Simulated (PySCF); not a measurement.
# C₃H₈BN: core binding energies at several levels of theory

Aim: compute the core binding energies of C₃H₈BN (`BN1C[C@@H]1C`) at several levels, and see how far they spread and what each costs.

The runs use PySCF 2.14.0, with density-fitted response routines of our own; the level of theory stands in each step. All values are computed, except where a source is named. Atoms count from 0, in the outputs and in this text.

### Step 1. The starting structure

13 atoms, charge 0, multiplicity 1; geometry from: GFN2-xTB. The atoms were then displaced at random by about 0.01 Å, so the start is not that level's minimum.

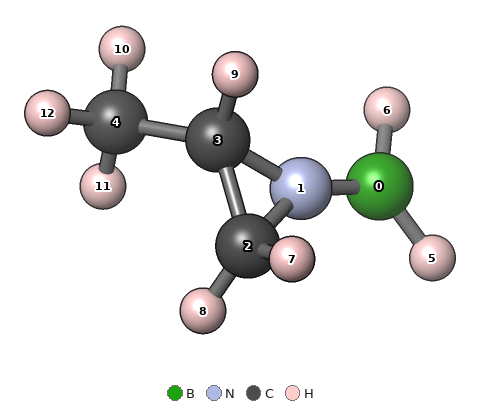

As it starts; boron green, nitrogen light blue, carbon dark grey, hydrogen pink, atoms numbered.

### Step 2. Optimising the geometry at PBE0-D3(BJ)/def2-SVP

What the job is given:

```
{"job": {"xc": "PBE0", "basis": "def2-SVP", "d3": "d3bj", "grid": 1, "shake": 0.01, "kind": "geom"}, "charge": 0, "multiplicity": 1}
B      1.799600     0.938990     0.444250
N      0.816840     0.017890     0.210920
C      0.434470    -1.202710    -0.423230
C     -0.485240    -0.409500     0.388130
C     -1.634360     0.352570    -0.286420
H      2.841610     0.813580    -0.024540
H      1.513300     1.896800     1.093260
H      0.885740    -2.110560    -0.013550
H      0.363640    -1.192280    -1.475950
H     -0.774730    -0.789860     1.391800
H     -1.922110     1.210600     0.345060
H     -1.300360     0.724530    -1.240370
H     -2.532580    -0.266930    -0.419670
```

Run with:

```bash
OMP_NUM_THREADS=1 python probes_run.py task.json out
```

This one command runs all jobs of the session in turn.

Standard output:

```text
step   0  E = -198.33030824  max force = 0.057231
step   1  E = -198.33674411  max force = 0.009528
step   2  E = -198.33705096  max force = 0.004229
step   3  E = -198.33711568  max force = 0.001725
step   4  E = -198.33712928  max force = 0.001065
step   5  E = -198.33713877  max force = 0.000790
step   6  E = -198.33714554  max force = 0.000765
step   7  E = -198.33715316  max force = 0.000811
step   8  E = -198.33715739  max force = 0.000733
step   9  E = -198.33716120  max force = 0.000559
step  10  E = -198.33716414  max force = 0.000376
optimisation converged
```

It took 70 s on 1 thread of Arm Neoverse N1, shared host; peak memory 0.45 GiB.

The steps of the relaxation:

```
step  energy from step 0 (eV)  largest force component (eV/Å)
   0                   0.0000                          2.9429
   1                  -0.1751                          0.4899
   2                  -0.1835                          0.2175
   3                  -0.1852                          0.0887
   4                  -0.1856                          0.0548
   5                  -0.1859                          0.0406
   6                  -0.1861                          0.0393
   7                  -0.1863                          0.0417
   8                  -0.1864                          0.0377
   9                  -0.1865                          0.0287
  10                  -0.1866                          0.0193
```

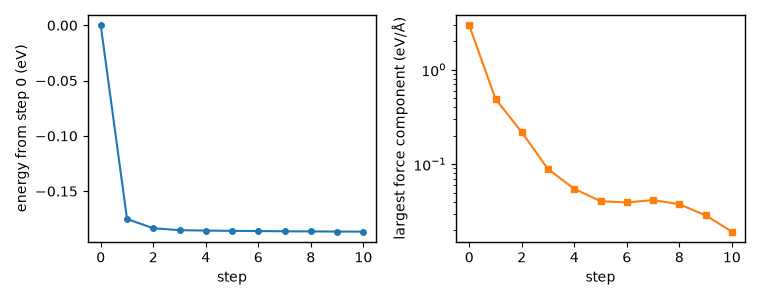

Energy and force, step by step.

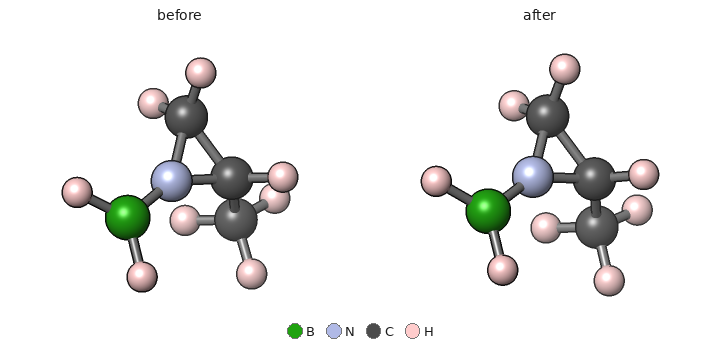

The geometry before (left) and after (right).

Distances of close pairs at the start and the end, largest changes first:

| bond | before (Å) | after (Å) | change (Å) |
| --- | --- | --- | --- |
| B0–H5 | 1.149 | 1.210 | +0.060 |
| C2–H8 | 1.055 | 1.097 | +0.042 |
| N1–C3 | 1.382 | 1.422 | +0.041 |
| C2–C3 | 1.461 | 1.501 | +0.040 |
| C3–C4 | 1.535 | 1.503 | -0.032 |
| C4–H11 | 1.077 | 1.100 | +0.023 |
| B0–H6 | 1.192 | 1.211 | +0.019 |
| B0–N1 | 1.367 | 1.380 | +0.013 |

The final coordinates are the input of the step that follows.

```
                         at the end point                value
  point group (found at 0.08 Å tolerance)                   C1
rotational constants (GHz, main isotopes)  9.065, 4.250, 3.284
                        dipole moment (D)                 2.46
```

### Step 3. Core-electron binding energies: SCAN, X2C

What the job is given:

```
{"job": {"kind": "xps"}, "charge": 0, "multiplicity": 1}
B      1.589037     0.612909     0.486666
N      0.558169    -0.271586     0.241577
C      0.099413    -1.430186    -0.440365
C     -0.807921    -0.616789     0.435772
C     -1.878334     0.268785    -0.138594
H      2.664973     0.414290    -0.029767
H      1.381743     1.558613     1.213672
H      0.455877    -2.404046    -0.082861
H     -0.024615    -1.358460    -1.527939
H     -1.041426    -1.049245     1.419210
H     -2.056698     1.136368     0.515008
H     -1.581001     0.644751    -1.128633
H     -2.827111    -0.279661    -0.241495
```

With the program's defaults for keys left out, this is: delta-SCF UKS SCAN, pcX-2 on the ionised atom, pcseg-1 elsewhere, spin-free X2C.

Standard output:

```text
ground state, core basis on atom 0 (B), 141 functions
  cycle   1  E = -198.61439396  |g| = 3.87e-01
  cycle   2  E = -198.60206275  |g| = 4.49e-01
  cycle   3  E = -198.65661310  |g| = 9.97e-02
  cycle   4  E = -198.65867758  |g| = 3.46e-02
  cycle   5  E = -198.65894018  |g| = 7.74e-03
  cycle   6  E = -198.65895265  |g| = 2.88e-03
  cycle   7  E = -198.65895513  |g| = 7.62e-04
  cycle   8  E = -198.65895648  |g| = 2.60e-04
  E(ground) = -198.67138307 Eh
hole in B 1s of atom 0
  cycle   1  E = -191.07190673  |g| = 1.16e+00
  cycle   2  E = -189.98057987  |g| = 1.70e+00
  cycle   3  E = -191.35524070  |g| = 4.56e-01
  cycle   4  E = -191.42727654  |g| = 3.40e-01
  cycle   5  E = -191.48056401  |g| = 1.18e-01
  cycle   6  E = -191.48672364  |g| = 3.86e-02
  cycle   7  E = -191.48792733  |g| = 1.51e-02
  cycle   8  E = -191.48843861  |g| = 1.29e-02
  cycle   9  E = -191.48874267  |g| = 1.03e-02
  cycle  10  E = -191.48913551  |g| = 5.10e-03
  cycle  11  E = -191.48921093  |g| = 3.00e-03
  cycle  12  E = -191.48922825  |g| = 1.90e-03
  cycle  13  E = -191.48923452  |g| = 6.58e-04
  cycle  14  E = -191.48923475  |g| = 2.28e-04
  E(ion) = -191.50122303 Eh   <S^2> = 0.9332   hole on atom = 1.000   binding energy = 195.110 eV
ground state, core basis on atom 1 (N), 141 functions
  cycle   1  E = -198.68029645  |g| = 7.25e-02
  cycle   2  E = -198.68025617  |g| = 1.84e-02
  cycle   3  E = -198.68013952  |g| = 2.82e-02
  cycle   4  E = -198.68033729  |g| = 3.93e-03
  cycle   5  E = -198.68034127  |g| = 6.39e-04
  cycle   6  E = -198.68034128  |g| = 6.39e-05
  E(ground) = -198.68962987 Eh
hole in N 1s of atom 1
  cycle   1  E = -183.08065928  |g| = 1.88e+00
  cycle   2  E = -182.17450366  |g| = 2.26e+00
  cycle   3  E = -183.73064398  |g| = 4.36e-01
  cycle   4  E = -183.79223575  |g| = 1.23e-01
  cycle   5  E = -183.79804795  |g| = 4.37e-02
  cycle   6  E = -183.79896794  |g| = 7.99e-03
  cycle   7  E = -183.79899849  |g| = 3.53e-03
  cycle   8  E = -183.79900449  |g| = 1.63e-03
  cycle   9  E = -183.79900641  |g| = 5.16e-04
  cycle  10  E = -183.79900636  |g| = 1.12e-04
  E(ion) = -183.80671635 Eh   <S^2> = 0.7681   hole on atom = 1.000   binding energy = 404.985 eV
ground state, core basis on atom 2 (C), 141 functions
  cycle   1  E = -198.66846219  |g| = 5.63e-02
  cycle   2  E = -198.66845458  |g| = 1.24e-02
  cycle   3  E = -198.66842065  |g| = 1.67e-02
  cycle   4  E = -198.66848948  |g| = 1.19e-03
  cycle   5  E = -198.66849085  |g| = 5.93e-04
  cycle   6  E = -198.66848936  |g| = 7.29e-05
  E(ground) = -198.67925222 Eh
hole in C 1s of atom 2
  cycle   1  E = -187.38288524  |g| = 1.51e+00
  cycle   2  E = -186.12585668  |g| = 2.16e+00
  cycle   3  E = -187.85391856  |g| = 4.44e-01
  cycle   4  E = -187.91060877  |g| = 3.00e-01
  cycle   5  E = -187.94778969  |g| = 9.42e-02
  cycle   6  E = -187.95131078  |g| = 2.18e-02
  cycle   7  E = -187.95157926  |g| = 6.76e-03
  cycle   8  E = -187.95160568  |g| = 3.98e-03
  cycle   9  E = -187.95161566  |g| = 1.56e-03
  cycle  10  E = -187.95161952  |g| = 6.00e-04
  cycle  11  E = -187.95161943  |g| = 2.50e-04
  E(ion) = -187.96104184 Eh   <S^2> = 0.7719   hole on atom = 1.000   binding energy = 291.657 eV
ground state, core basis on atom 3 (C), 141 functions
  cycle   1  E = -198.66906502  |g| = 5.84e-02
  cycle   2  E = -198.66902979  |g| = 2.18e-02
  cycle   3  E = -198.66903133  |g| = 2.15e-02
  cycle   4  E = -198.66914665  |g| = 2.02e-03
  cycle   5  E = -198.66914800  |g| = 4.43e-04
  E(ground) = -198.67993497 Eh
hole in C 1s of atom 3
  cycle   1  E = -187.37496200  |g| = 1.52e+00
  cycle   2  E = -186.02085868  |g| = 2.24e+00
  cycle   3  E = -187.85560788  |g| = 4.34e-01
  cycle   4  E = -187.91129370  |g| = 2.79e-01
  cycle   5  E = -187.94273960  |g| = 9.87e-02
  cycle   6  E = -187.94661218  |g| = 1.94e-02
  cycle   7  E = -187.94683096  |g| = 6.33e-03
  cycle   8  E = -187.94685998  |g| = 2.99e-03
  cycle   9  E = -187.94686716  |g| = 1.50e-03
  cycle  10  E = -187.94686954  |g| = 5.37e-04
  cycle  11  E = -187.94686929  |g| = 2.56e-04
  E(ion) = -187.95641386 Eh   <S^2> = 0.7725   hole on atom = 1.000   binding energy = 291.802 eV
ground state, core basis on atom 4 (C), 141 functions
  cycle   1  E = -198.66584017  |g| = 5.77e-02
  cycle   2  E = -198.66579450  |g| = 2.23e-02
  cycle   3  E = -198.66580079  |g| = 2.17e-02
  cycle   4  E = -198.66590792  |g| = 4.30e-03
  cycle   5  E = -198.66591100  |g| = 3.03e-04
  E(ground) = -198.67651387 Eh
hole in C 1s of atom 4
  cycle   1  E = -187.41626786  |g| = 1.50e+00
  cycle   2  E = -186.80416033  |g| = 1.78e+00
  cycle   3  E = -187.92230964  |g| = 3.50e-01
  cycle   4  E = -187.95203312  |g| = 2.18e-01
  cycle   5  E = -187.97284280  |g| = 5.15e-02
  cycle   6  E = -187.97370898  |g| = 1.99e-02
  cycle   7  E = -187.97388128  |g| = 6.87e-03
  cycle   8  E = -187.97390764  |g| = 1.83e-03
  cycle   9  E = -187.97390909  |g| = 7.93e-04
  cycle  10  E = -187.97390974  |g| = 3.20e-04
  E(ion) = -187.98370913 Eh   <S^2> = 0.7675   hole on atom = 1.000   binding energy = 290.966 eV
```

Wall time 60 s (1 thread of Arm Neoverse N1, shared host); peak memory 0.51 GiB.

Binding energies by hole, beside the orbital energy of the ground state; the difference holds orbital relaxation and, for a density functional, its self-interaction error:

```
     hole  stands for                                      environment          ΔSCF (eV)  −ε (eV)   ⟨S²⟩
B1s on B0          B0                           boron bonded to N, 2 H  195.11 (doubtful)    179.5  0.933
N1s on N1          N1  nitrogen bonded to 2 C, B, in a 3-membered ring             404.98    386.3  0.768
C1s on C2          C2                            aziridine ring carbon             291.66    274.7  0.772
C1s on C3          C3                            aziridine ring carbon             291.80    275.0  0.772
C1s on C4          C4                                    methyl carbon             290.97    273.8  0.767
```

Doubtful: the ion did not converge, its hole moved, or its ⟨S²⟩ is well above 0.75.

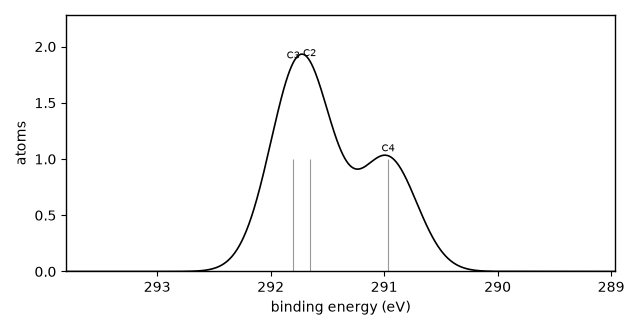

The C1s photoelectron lines, weighted by the number of atoms. Lines are broadened to a width of 0.60 eV (Gaussian).

### Step 4. X-ray photoelectron lines: B3LYP, X2C

The job, as its differences from that of step 3:

```diff
@@ -1,2 +1,2 @@
-{"job": {"kind": "xps"}, "charge": 0, "multiplicity": 1}
+{"job": {"kind": "xps", "xc": "B3LYP"}, "charge": 0, "multiplicity": 1}
 B      1.589037     0.612909     0.486666
```

Level: delta-SCF UKS B3LYP, pcX-2 on the ionised atom, pcseg-1 elsewhere, spin-free X2C.

Standard output:

```text
ground state, core basis on atom 0 (B), 141 functions
  cycle   1  E = -198.75209363  |g| = 3.18e-01
  cycle   2  E = -198.75105887  |g| = 3.43e-01
  cycle   3  E = -198.78067379  |g| = 7.42e-02
  cycle   4  E = -198.78165981  |g| = 2.97e-02
  cycle   5  E = -198.78184615  |g| = 6.45e-03
  cycle   6  E = -198.78185607  |g| = 1.57e-03
  cycle   7  E = -198.78185791  |g| = 3.62e-04
  E(ground) = -198.78209523 Eh
hole in B 1s of atom 0
  cycle   1  E = -191.17798372  |g| = 1.16e+00
  cycle   2  E = -190.41261013  |g| = 1.56e+00
  cycle   3  E = -191.48799945  |g| = 4.44e-01
  cycle   4  E = -191.55630806  |g| = 3.00e-01
  cycle   5  E = -191.59580943  |g| = 6.70e-02
  cycle   6  E = -191.59780249  |g| = 2.27e-02
  cycle   7  E = -191.59810749  |g| = 5.43e-03
  cycle   8  E = -191.59818932  |g| = 3.89e-03
  cycle   9  E = -191.59824332  |g| = 2.47e-03
  cycle  10  E = -191.59828011  |g| = 7.17e-04
  cycle  11  E = -191.59828125  |g| = 2.33e-04
  E(ion) = -191.59857399 Eh   <S^2> = 0.7913   hole on atom = 1.000   binding energy = 195.474 eV
ground state, core basis on atom 1 (N), 141 functions
  cycle   1  E = -198.79845691  |g| = 5.55e-02
  cycle   2  E = -198.79827341  |g| = 3.85e-02
  cycle   3  E = -198.79840740  |g| = 2.96e-02
  cycle   4  E = -198.79858191  |g| = 2.53e-03
  cycle   5  E = -198.79858470  |g| = 3.16e-04
  E(ground) = -198.79876111 Eh
hole in N 1s of atom 1
  cycle   1  E = -183.20841441  |g| = 1.89e+00
  cycle   2  E = -182.47328908  |g| = 2.19e+00
  cycle   3  E = -183.87877944  |g| = 3.38e-01
  cycle   4  E = -183.91576645  |g| = 9.00e-02
  cycle   5  E = -183.91879769  |g| = 2.83e-02
  cycle   6  E = -183.91918087  |g| = 3.11e-03
  cycle   7  E = -183.91918689  |g| = 1.26e-03
  cycle   8  E = -183.91918756  |g| = 7.11e-04
  cycle   9  E = -183.91918803  |g| = 2.21e-04
  E(ion) = -183.91939117 Eh   <S^2> = 0.7600   hole on atom = 1.000   binding energy = 404.888 eV
ground state, core basis on atom 2 (C), 141 functions
  cycle   1  E = -198.78821688  |g| = 4.86e-02
  cycle   2  E = -198.78799816  |g| = 4.24e-02
  cycle   3  E = -198.78827879  |g| = 2.03e-02
  cycle   4  E = -198.78835979  |g| = 4.51e-03
  cycle   5  E = -198.78836515  |g| = 4.28e-04
  E(ground) = -198.78862202 Eh
hole in C 1s of atom 2
  cycle   1  E = -187.50481910  |g| = 1.52e+00
  cycle   2  E = -186.65203103  |g| = 1.97e+00
  cycle   3  E = -188.01953451  |g| = 3.18e-01
  cycle   4  E = -188.05733883  |g| = 1.36e-01
  cycle   5  E = -188.06479212  |g| = 5.47e-02
  cycle   6  E = -188.06596761  |g| = 1.09e-02
  cycle   7  E = -188.06603274  |g| = 2.36e-03
  cycle   8  E = -188.06603614  |g| = 1.28e-03
  cycle   9  E = -188.06603792  |g| = 3.88e-04
  E(ion) = -188.06625745 Eh   <S^2> = 0.7610   hole on atom = 1.000   binding energy = 291.770 eV
ground state, core basis on atom 3 (C), 141 functions
  cycle   1  E = -198.78883658  |g| = 4.40e-02
  cycle   2  E = -198.78878066  |g| = 2.39e-02
  cycle   3  E = -198.78884633  |g| = 1.67e-02
  cycle   4  E = -198.78891076  |g| = 8.39e-04
  cycle   5  E = -198.78891024  |g| = 1.66e-04
  E(ground) = -198.78897849 Eh
hole in C 1s of atom 3
  cycle   1  E = -187.49787024  |g| = 1.52e+00
  cycle   2  E = -186.54334175  |g| = 2.05e+00
  cycle   3  E = -188.01449866  |g| = 3.23e-01
  cycle   4  E = -188.05420374  |g| = 1.28e-01
  cycle   5  E = -188.06040300  |g| = 5.80e-02
  cycle   6  E = -188.06172237  |g| = 9.39e-03
  cycle   7  E = -188.06177356  |g| = 2.04e-03
  cycle   8  E = -188.06177750  |g| = 1.08e-03
  cycle   9  E = -188.06177806  |g| = 4.33e-04
  E(ion) = -188.06186606 Eh   <S^2> = 0.7612   hole on atom = 1.000   binding energy = 291.900 eV
ground state, core basis on atom 4 (C), 141 functions
  cycle   1  E = -198.78633658  |g| = 4.30e-02
  cycle   2  E = -198.78631119  |g| = 1.85e-02
  cycle   3  E = -198.78633248  |g| = 1.56e-02
  cycle   4  E = -198.78638570  |g| = 3.31e-03
  cycle   5  E = -198.78638781  |g| = 2.11e-04
  E(ground) = -198.78641988 Eh
hole in C 1s of atom 4
  cycle   1  E = -187.54004574  |g| = 1.51e+00
  cycle   2  E = -187.08602982  |g| = 1.69e+00
  cycle   3  E = -188.05707102  |g| = 2.79e-01
  cycle   4  E = -188.07926792  |g| = 1.52e-01
  cycle   5  E = -188.08915977  |g| = 2.90e-02
  cycle   6  E = -188.08947882  |g| = 9.91e-03
  cycle   7  E = -188.08952542  |g| = 2.30e-03
  cycle   8  E = -188.08952930  |g| = 8.50e-04
  cycle   9  E = -188.08953008  |g| = 3.00e-04
  E(ion) = -188.08955355 Eh   <S^2> = 0.7596   hole on atom = 1.000   binding energy = 291.077 eV
```

Run time: 60 s. Hardware: 1 thread of Arm Neoverse N1, shared host; peak memory 0.54 GiB.

Binding energies by hole, beside the orbital energy of the ground state; the difference holds orbital relaxation and, for a density functional, its self-interaction error:

| hole | stands for | environment | ΔSCF (eV) | −ε (eV) | ⟨S²⟩ |
| --- | --- | --- | --- | --- | --- |
| B1s on B0 | B0 | boron bonded to N, 2 H | 195.47 | 183.2 | 0.791 |
| N1s on N1 | N1 | nitrogen bonded to 2 C, B, in a 3-membered ring | 404.89 | 390.1 | 0.760 |
| C1s on C2 | C2 | aziridine ring carbon | 291.77 | 278.1 | 0.761 |
| C1s on C3 | C3 | aziridine ring carbon | 291.90 | 278.3 | 0.761 |
| C1s on C4 | C4 | methyl carbon | 291.08 | 277.1 | 0.760 |

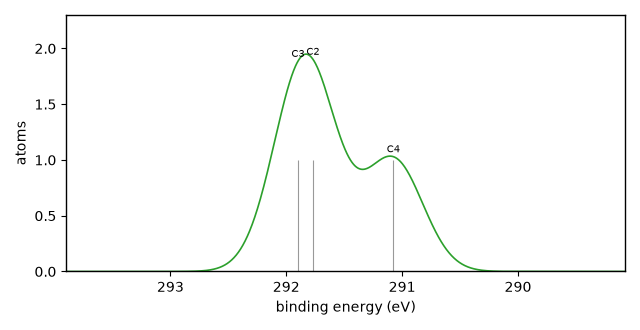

The C1s photoelectron lines, weighted by the number of atoms. Lines are broadened to a width of 0.60 eV (Gaussian).

### Step 5. Core holes by ΔSCF: PBE0, X2C

The job, as its differences from that of step 4:

```diff
@@ -1,2 +1,2 @@
-{"job": {"kind": "xps", "xc": "B3LYP"}, "charge": 0, "multiplicity": 1}
+{"job": {"kind": "xps", "xc": "PBE0"}, "charge": 0, "multiplicity": 1}
 B      1.589037     0.612909     0.486666
```

Level: delta-SCF UKS PBE0, pcX-2 on the ionised atom, pcseg-1 elsewhere, spin-free X2C.

Standard output:

```text
ground state, core basis on atom 0 (B), 141 functions
  cycle   1  E = -198.49950385  |g| = 2.78e-01
  cycle   2  E = -198.50459407  |g| = 2.63e-01
  cycle   3  E = -198.52219348  |g| = 5.18e-02
  cycle   4  E = -198.52262138  |g| = 2.56e-02
  cycle   5  E = -198.52275798  |g| = 5.72e-03
  cycle   6  E = -198.52276493  |g| = 1.22e-03
  cycle   7  E = -198.52276489  |g| = 3.04e-04
  E(ground) = -198.52299001 Eh
hole in B 1s of atom 0
  cycle   1  E = -190.94478127  |g| = 1.17e+00
  cycle   2  E = -190.34260259  |g| = 1.44e+00
  cycle   3  E = -191.26122316  |g| = 4.32e-01
  cycle   4  E = -191.33325459  |g| = 2.59e-01
  cycle   5  E = -191.36270605  |g| = 5.58e-02
  cycle   6  E = -191.36420784  |g| = 1.98e-02
  cycle   7  E = -191.36452690  |g| = 6.89e-03
  cycle   8  E = -191.36471364  |g| = 5.10e-03
  cycle   9  E = -191.36486442  |g| = 3.28e-03
  cycle  10  E = -191.36492825  |g| = 9.24e-04
  cycle  11  E = -191.36492887  |g| = 2.92e-04
  E(ion) = -191.36520829 Eh   <S^2> = 0.8287   hole on atom = 1.000   binding energy = 194.773 eV
ground state, core basis on atom 1 (N), 141 functions
  cycle   1  E = -198.54119181  |g| = 7.41e-02
  cycle   2  E = -198.54106505  |g| = 3.32e-02
  cycle   3  E = -198.54102411  |g| = 3.65e-02
  cycle   4  E = -198.54129619  |g| = 1.42e-03
  cycle   5  E = -198.54129668  |g| = 1.44e-04
  E(ground) = -198.54149334 Eh
hole in N 1s of atom 1
  cycle   1  E = -182.96421280  |g| = 1.89e+00
  cycle   2  E = -182.37476574  |g| = 2.07e+00
  cycle   3  E = -183.63902787  |g| = 3.22e-01
  cycle   4  E = -183.67369631  |g| = 7.92e-02
  cycle   5  E = -183.67607570  |g| = 2.34e-02
  cycle   6  E = -183.67633848  |g| = 3.07e-03
  cycle   7  E = -183.67634611  |g| = 1.25e-03
  cycle   8  E = -183.67634735  |g| = 6.86e-04
  cycle   9  E = -183.67634781  |g| = 2.55e-04
  E(ion) = -183.67655837 Eh   <S^2> = 0.7625   hole on atom = 1.000   binding energy = 404.495 eV
ground state, core basis on atom 2 (C), 141 functions
  cycle   1  E = -198.53037946  |g| = 6.41e-02
  cycle   2  E = -198.53015549  |g| = 4.42e-02
  cycle   3  E = -198.53038459  |g| = 2.84e-02
  cycle   4  E = -198.53055161  |g| = 3.57e-03
  cycle   5  E = -198.53055438  |g| = 3.35e-04
  E(ground) = -198.53080612 Eh
hole in C 1s of atom 2
  cycle   1  E = -187.26885482  |g| = 1.52e+00
  cycle   2  E = -186.62208562  |g| = 1.82e+00
  cycle   3  E = -187.78732207  |g| = 3.01e-01
  cycle   4  E = -187.82400153  |g| = 9.69e-02
  cycle   5  E = -187.82790998  |g| = 4.04e-02
  cycle   6  E = -187.82854925  |g| = 9.62e-03
  cycle   7  E = -187.82860029  |g| = 2.27e-03
  cycle   8  E = -187.82860509  |g| = 1.26e-03
  cycle   9  E = -187.82860682  |g| = 3.89e-04
  E(ion) = -187.82881316 Eh   <S^2> = 0.7646   hole on atom = 1.000   binding energy = 291.216 eV
ground state, core basis on atom 3 (C), 141 functions
  cycle   1  E = -198.53154358  |g| = 6.00e-02
  cycle   2  E = -198.53150230  |g| = 2.29e-02
  cycle   3  E = -198.53152645  |g| = 2.04e-02
  cycle   4  E = -198.53162431  |g| = 7.57e-04
  cycle   5  E = -198.53162429  |g| = 2.65e-04
  E(ground) = -198.53171811 Eh
hole in C 1s of atom 3
  cycle   1  E = -187.26138350  |g| = 1.52e+00
  cycle   2  E = -186.51830225  |g| = 1.90e+00
  cycle   3  E = -187.78060368  |g| = 3.09e-01
  cycle   4  E = -187.81948987  |g| = 9.15e-02
  cycle   5  E = -187.82279642  |g| = 4.16e-02
  cycle   6  E = -187.82347312  |g| = 8.52e-03
  cycle   7  E = -187.82351533  |g| = 2.16e-03
  cycle   8  E = -187.82352032  |g| = 1.15e-03
  cycle   9  E = -187.82352214  |g| = 4.58e-04
  E(ion) = -187.82363084 Eh   <S^2> = 0.7650   hole on atom = 1.000   binding energy = 291.382 eV
ground state, core basis on atom 4 (C), 141 functions
  cycle   1  E = -198.52793020  |g| = 5.90e-02
  cycle   2  E = -198.52790323  |g| = 1.95e-02
  cycle   3  E = -198.52790617  |g| = 1.90e-02
  cycle   4  E = -198.52799002  |g| = 2.90e-03
  cycle   5  E = -198.52799193  |g| = 2.18e-04
  E(ground) = -198.52805455 Eh
hole in C 1s of atom 4
  cycle   1  E = -187.30404503  |g| = 1.51e+00
  cycle   2  E = -186.98732187  |g| = 1.56e+00
  cycle   3  E = -187.82375797  |g| = 2.62e-01
  cycle   4  E = -187.84538894  |g| = 1.27e-01
  cycle   5  E = -187.85223937  |g| = 2.45e-02
  cycle   6  E = -187.85247729  |g| = 7.85e-03
  cycle   7  E = -187.85250796  |g| = 2.32e-03
  cycle   8  E = -187.85251311  |g| = 8.80e-04
  cycle   9  E = -187.85251387  |g| = 2.88e-04
  E(ion) = -187.85256208 Eh   <S^2> = 0.7626   hole on atom = 1.000   binding energy = 290.495 eV
```

Wall time 58 s (1 thread of Arm Neoverse N1, shared host); peak memory 0.54 GiB.

The holes in one table. −ε is the ground-state orbital energy:

| hole | stands for | environment | ΔSCF (eV) | −ε (eV) | ⟨S²⟩ |
| --- | --- | --- | --- | --- | --- |
| B1s on B0 | B0 | boron bonded to N, 2 H | 194.77 | 184.1 | 0.829 |
| N1s on N1 | N1 | nitrogen bonded to 2 C, B, in a 3-membered ring | 404.50 | 392.0 | 0.763 |
| C1s on C2 | C2 | aziridine ring carbon | 291.22 | 279.5 | 0.765 |
| C1s on C3 | C3 | aziridine ring carbon | 291.38 | 279.7 | 0.765 |
| C1s on C4 | C4 | methyl carbon | 290.49 | 278.4 | 0.763 |

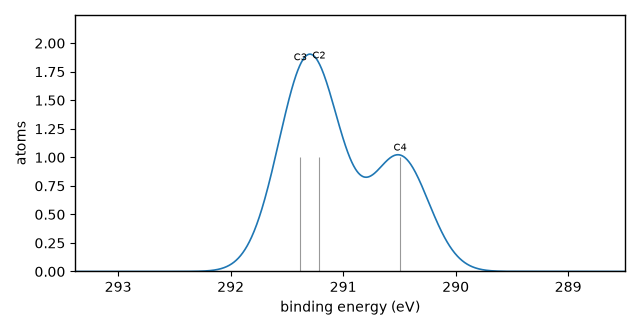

The C1s photoelectron lines, weighted by the number of atoms. Lines are broadened to a width of 0.60 eV (Gaussian).

[end of part 1 of 3]
